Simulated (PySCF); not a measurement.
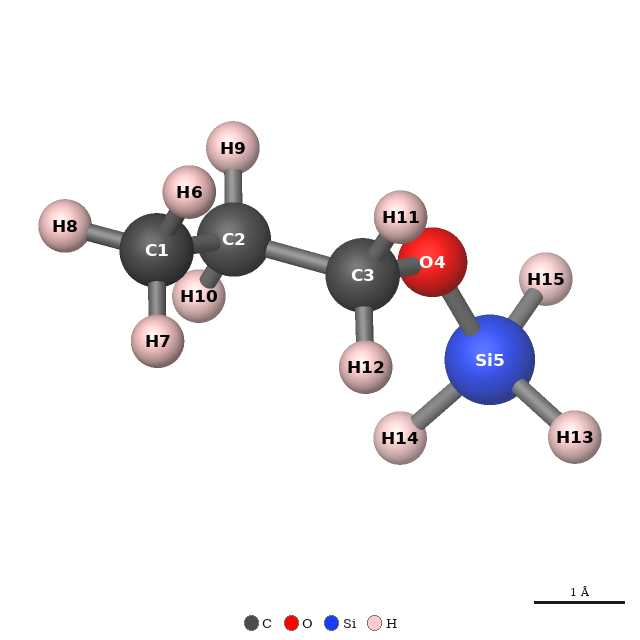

Geometry: an image of a reaction path computed with GFN2-xTB, not a minimum.

Give these bond angles: C1–C2–H10, C2–C1–H6, C2–C1–H8, C2–C3–O4, C2–C3–H12, C3–C2–H10, C3–O4–Si5, O4–C3–H11, O4–C3–H12, O4–Si5–H13, O4–Si5–H14, O4–Si5–H15.

| angle | degrees |
| --- | --- |
| C1–C2–H10 | 110.1 |
| C2–C1–H6 | 110.6 |
| C2–C1–H8 | 110.5 |
| C2–C3–O4 | 110.9 |
| C2–C3–H12 | 109.8 |
| C3–C2–H10 | 108.6 |
| C3–O4–Si5 | 131.3 |
| O4–C3–H11 | 107.3 |
| O4–C3–H12 | 111.0 |
| O4–Si5–H13 | 111.4 |
| O4–Si5–H14 | 112.8 |
| O4–Si5–H15 | 98.7 |

The PBE0/pcSseg-1 NMR shielding run behind this (15 atoms in its input) took 9.1 s on one thread of AMD EPYC 9R14, with a peak memory of 0.72 GiB. The host was shared with other jobs, which can slow a run.
